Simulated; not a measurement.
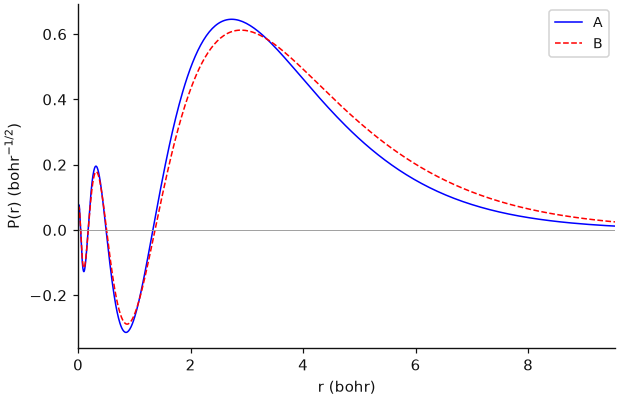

Two nuclei with the same 41 electrons, [Kr] 4d4 5s1 (4d3/2: 4), were computed: Mo⁺; Z = 41.5 with 41 electrons. Method: Dirac Kohn-Sham, PBE, spin-unpolarised, spherical densities, finite nucleus; computed with the in-house radial solver.

The plot shows P(r) = r R(r) of the 5s orbital in both runs (large components where relativistic).

Assign A and B.

A is Mo⁺ (⟨r⟩ = 3.15 bohr, eigenvalue −10.9 eV); B is Z = 41.5 with 41 electrons (⟨r⟩ = 3.41 bohr, eigenvalue −7.17 eV). The larger nuclear charge pulls the orbital in.

Timing: of two timed runs behind this, the shorter took 0.16 s of wall time and the longer 0.19 s, on one thread (processor not recorded).
